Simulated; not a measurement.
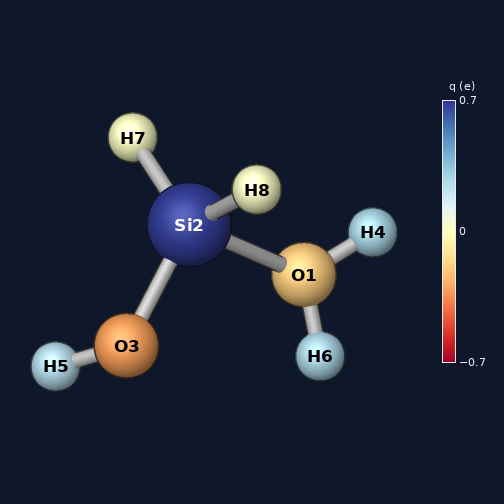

Atoms are coloured by their Mulliken charges. The species has charge +1 and is a spin singlet. Computed geometry: PBE-D4/def2-SVP optimisation. No frequency run is at hand to confirm it as a minimum. Method: RKS PBE-D4/def2-SVP.

### Which atom carries the highest charge (most positive or least negative)?

Si2 (0.68 e).

### And the lowest?

O3 (−0.30 e).

List the Mulliken charges.

| atom | value (e) |
| --- | --- |
| O1 | −0.19 |
| Si2 | 0.68 |
| O3 | −0.30 |
| H4 | 0.27 |
| H5 | 0.25 |
| H6 | 0.27 |
| H7 | 0.01 |
| H8 | 0.02 |

Mulliken values depend strongly on the basis set and can even reverse the polarity of a bond.

The run behind this (8 atoms in its input) took 34 s (wall time) on 2 threads of Intel Xeon Platinum 8259CL. The host was shared, so the time is rough. The program was a development build.
